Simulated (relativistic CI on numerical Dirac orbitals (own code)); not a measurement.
## Run report: Ru⁵⁺, relativistic CI calculation

System: Ru⁵⁺.
Method: Dirac-Coulomb-Breit CI, KLI orbitals optimised for each configuration, model QED (radiative potential, 1s self-energy scaled to tabulated hydrogen-like ionisation energies), valence Slater integrals scaled by 0.8, multiplet model of photoemission in the sudden approximation in a parametric crystal field (relativistic CI on numerical Dirac orbitals, in-house).

**Input file**
```
atom Ru  Z=44  charge=5  electrons=39
nucleus A=102  rms_radius_fm=4.4809
hamiltonian dirac-coulomb  breit=on  qed=on  c_scale=1
orbitals kli  potential=per-configuration
slater_scale 0.8
correlation none
mixing on
configurations
  [Kr] 4d3
  [Ne] 3s2 3p5 3d10 4s2 4p6 4d3
end
photoemission 3p T=80 lorentz=2 gauss=0.6
crystal_field D4h 10Dq=52450 Ds=-1500 Dt=-410
```

The program writes its results to a structured record and prints no log; tables and figures of this report are taken from that record.

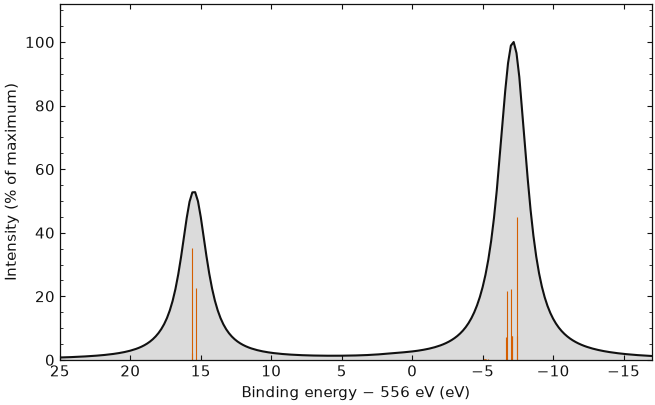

Fig. 1: 3p photoemission of Ru⁵⁺ (ruthenium, Z = 44), [Kr] 4d³, in a field of D4h symmetry with 10Dq = 52,450, Ds = −1,500, Dt = −410 cm⁻¹. Sticks are the strongest transitions, on a scale of their own. Multiplet model: relativistic Dirac–Coulomb–Breit theory, one configuration a step, Slater integrals scaled by 0.8, 80 K, Voigt broadening (Lorentzian 2 eV, Gaussian 0.6 eV full widths), computed with a radial Dirac CI code. The main maxima lie at 548.9 eV (100) and 571.5 eV (53), heights in % of the largest; the centroid is at 556.4 eV. The ground state has S = 1.50.

**Key numbers**

```tsv
quantity	value
outcome	converged
hardware	1 CPU thread, shared host
```

**Notes**

Caveats: free-ion energies without screening by ligands, so binding energies differ from solids by tens of eV.
